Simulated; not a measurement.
# Dopants and impurities in BN

Foreign atoms in BN (P6₃mc): Sn on a B site (Sn_B); Na on a B site (Na_B); La on a B site (La_B); Tl on a B site (Tl_B); Pt on a B site (Pt_B); Y on a B site (Y_B). All were run with r²SCAN. Each line is the lowest formation energy of one defect, its slope the charge, its dots the transition levels. Chemical potentials are those of the pure elements.

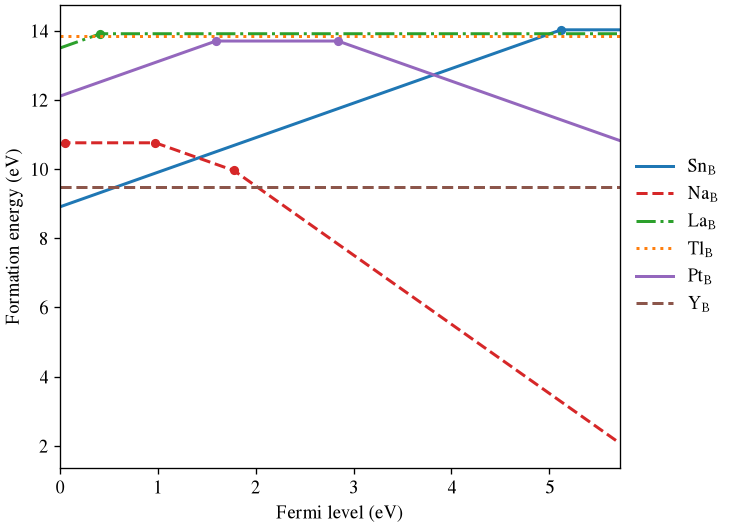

Sn_B and La_B are donors with their level in the gap; Sn_B has the shallowest, 0.60 eV below the conduction edge. Pt_B can act either way, depending on the Fermi level.

| defect | charge states | transition levels above the valence edge (eV) |
| --- | --- | --- |
| Sn_B | +1 to −1 | +1/0 at 5.12 |
| Na_B | +1 to −2 | +1/0 at 0.05, 0/−1 at 0.98 and −1/−2 at 1.78 |
| La_B | +1 to 0 | +1/0 at 0.42 |
| Tl_B | 0 to −2 | none, 0 throughout |
| Pt_B | +1 to −1 | +1/0 at 1.60 and 0/−1 at 2.84 |
| Y_B | 0 to −1 | none, 0 throughout |

Charged states carry finite-size corrections of up to 1.10 eV. Levels within about 0.2 eV of a band edge can't be told from shallow ones in a cell of 128 atoms. The gap is 5.72 eV in r²SCAN, as a rule still less than the measured one. Compounds of the foreign elements can set lower chemical potentials, which raises each defect's energy by an amount of its own and leaves its levels alone; so compare slopes and levels rather than heights.

Values given without a source come from calculations.

Measured cost of this study's runs, whether or not they are used above, on shared hosts:

| run | level | formula | atoms | charge | k-mesh | cutoff | hardware | runs | wall time |
| --- | --- | --- | --- | --- | --- | --- | --- | --- | --- |
| relaxation of atoms | r2SCAN | various | 16 to 128 | -2 to +1 | 1×1×1 to 2×2×2 | 500 eV | 4 threads of Arm Neoverse V1 | 8 | 4.3 s to 8.1 min each |
| relaxation of atoms | r2SCAN, spin-polarised | SnB63N64; NaB63N64; LaB63N64 | 128 | -1 to +1 | 1×1×1 | 500 eV | 4 threads of Arm Neoverse V1 | 7 | 13 to 22 min each |
| SCF and bands | r2SCAN | BN | 4 | 0 | 12×12×7 | 500 eV | 4 threads of Arm Neoverse V1 | 6 | 5.1 to 5.6 s each |
| SCF, from a saved state | r2SCAN | SnB63N64; NaB63N64; LaB63N64 | 128 | -2 to +1 | 2×2×2 | 500 eV | 4 threads of Arm Neoverse V1 | 11 | 2.9 to 5.1 min each |
| SCF, from a saved state | r2SCAN, spin-polarised | SnB63N64 | 128 | 0 | 2×2×2 | 500 eV | 4 threads of Arm Neoverse V1 | 2 | 7.3 to 8 min each |
| SCF and fields at the nuclei, from a saved state | r2SCAN, spin-polarised | SnB63N64; NaB63N64; LaB63N64 | 128 | -1 to +1 | 2×2×2 | 500 eV | 4 threads of Arm Neoverse V1 | 7 | 7.8 to 10 min each |
| SCF | r2SCAN | BN | 16 | 0 | 4×4×4 | 500 eV | 4 threads of Arm Neoverse V1 | 3 | 5.7 to 6.1 s each |
| place-levels (post-processing) | r2SCAN | SnB63N64; NaB63N64; LaB63N64 | 128 | 0 | – | – | 4 threads of Arm Neoverse V1 | 3 | 0.5 to 1 s each |
| relaxation of atoms | r2SCAN | TlB63N64; BN | 16 to 128 | -2 to 0 | 1×1×1 to 2×2×2 | 500 eV | 4 threads of Intel Xeon Platinum 8259CL at 2.50GHz (Skylake/Cascade Lake) | 3 | 7 s to 9.1 min each |
| relaxation of atoms | r2SCAN, spin-polarised | TlB63N64 | 128 | -1 to +1 | 1×1×1 | 500 eV | 4 threads of Intel Xeon Platinum 8259CL at 2.50GHz (Skylake/Cascade Lake) | 4 | 8.6 to 18 min each |
| SCF and bands | r2SCAN | BN | 4 | 0 | 12×12×7 | 500 eV | 4 threads of Intel Xeon Platinum 8259CL at 2.50GHz (Skylake/Cascade Lake) | 2 | 6.6 to 7 s each |
| SCF, from a saved state | r2SCAN | TlB63N64 | 128 | -2 to 0 | 2×2×2 | 500 eV | 4 threads of Intel Xeon Platinum 8259CL at 2.50GHz (Skylake/Cascade Lake) | 6 | 2.4 to 3 min each |
| SCF and fields at the nuclei, from a saved state | r2SCAN, spin-polarised | TlB63N64 | 128 | -1 to +1 | 2×2×2 | 500 eV | 4 threads of Intel Xeon Platinum 8259CL at 2.50GHz (Skylake/Cascade Lake) | 4 | 6.5 to 10 min each |
| SCF | r2SCAN | BN | 16 | 0 | 4×4×4 | 500 eV | 4 threads of Intel Xeon Platinum 8259CL at 2.50GHz (Skylake/Cascade Lake) | 1 | 7.9 s |
| place-levels (post-processing) | r2SCAN | TlB63N64 | 128 | 0 | – | – | 4 threads of Intel Xeon Platinum 8259CL at 2.50GHz (Skylake/Cascade Lake) | 1 | 1.8 s |
| relaxation of atoms | r2SCAN | B63PtN64; BN | 16 to 128 | -1 to +1 | 1×1×1 to 2×2×2 | 500 eV | 4 threads of Intel Xeon 6975P-C (Granite Rapids) | 3 | 1.9 s to 3.1 min each |
| relaxation of atoms | r2SCAN, spin-polarised | B63PtN64 | 128 | -1 to +1 | 1×1×1 | 500 eV | 4 threads of Intel Xeon 6975P-C (Granite Rapids) | 3 | 4.2 to 7.8 min each |
| SCF and bands | r2SCAN | BN | 4 | 0 | 12×12×7 | 500 eV | 4 threads of Intel Xeon 6975P-C (Granite Rapids) | 2 | 2.2 to 2.4 s each |
| SCF, from a saved state | r2SCAN | B63PtN64 | 128 | -1 to +1 | 2×2×2 | 500 eV | 4 threads of Intel Xeon 6975P-C (Granite Rapids) | 2 | 78 to 82 s each |
| SCF, from a saved state | r2SCAN, spin-polarised | B63PtN64 | 128 | 0 | 2×2×2 | 500 eV | 4 threads of Intel Xeon 6975P-C (Granite Rapids) | 4 | 2.9 to 4.3 min each |
| SCF and fields at the nuclei, from a saved state | r2SCAN, spin-polarised | B63PtN64 | 128 | -1 to +1 | 2×2×2 | 500 eV | 4 threads of Intel Xeon 6975P-C (Granite Rapids) | 3 | 2.9 to 3.1 min each |
| SCF | r2SCAN | BN | 16 | 0 | 4×4×4 | 500 eV | 4 threads of Intel Xeon 6975P-C (Granite Rapids) | 1 | 2.3 s |
| place-levels (post-processing) | r2SCAN | B63PtN64 | 128 | 0 | – | – | 4 threads of Intel Xeon 6975P-C (Granite Rapids) | 1 | 0.67 s |
| relaxation of atoms | r2SCAN, spin-polarised | YB63N64 | 128 | -1 to +1 | 1×1×1 | 500 eV | 4 threads of Intel Xeon Platinum 8223CL at 3.00GHz (Skylake/Cascade Lake) | 2 | 7.3 to 8.6 min each |
| relaxation of atoms | r2SCAN | YB63N64; BN | 16 to 128 | 0 | 1×1×1 to 2×2×2 | 500 eV | 4 threads of Intel Xeon Platinum 8223CL at 3.00GHz (Skylake/Cascade Lake) | 2 | 3.5 s to 2.3 min each |
| SCF and bands | r2SCAN | BN | 4 | 0 | 12×12×7 | 500 eV | 4 threads of Intel Xeon Platinum 8223CL at 3.00GHz (Skylake/Cascade Lake) | 2 | 3.5 to 3.8 s each |
| SCF and fields at the nuclei, from a saved state | r2SCAN, spin-polarised | YB63N64 | 128 | -1 to +1 | 2×2×2 | 500 eV | 4 threads of Intel Xeon Platinum 8223CL at 3.00GHz (Skylake/Cascade Lake) | 2 | 5.4 to 5.5 min each |
| SCF, from a saved state | r2SCAN | YB63N64 | 128 | 0 | 2×2×2 | 500 eV | 4 threads of Intel Xeon Platinum 8223CL at 3.00GHz (Skylake/Cascade Lake) | 3 | 98 s to 2.4 min each |
| SCF | r2SCAN | BN | 16 | 0 | 4×4×4 | 500 eV | 4 threads of Intel Xeon Platinum 8223CL at 3.00GHz (Skylake/Cascade Lake) | 1 | 3.8 s |
| place-levels (post-processing) | r2SCAN | YB63N64 | 128 | 0 | – | – | 4 threads of Intel Xeon Platinum 8223CL at 3.00GHz (Skylake/Cascade Lake) | 1 | 0.69 s |

Each time is that of one step. Some steps read the files of earlier runs, which need not all be listed here.
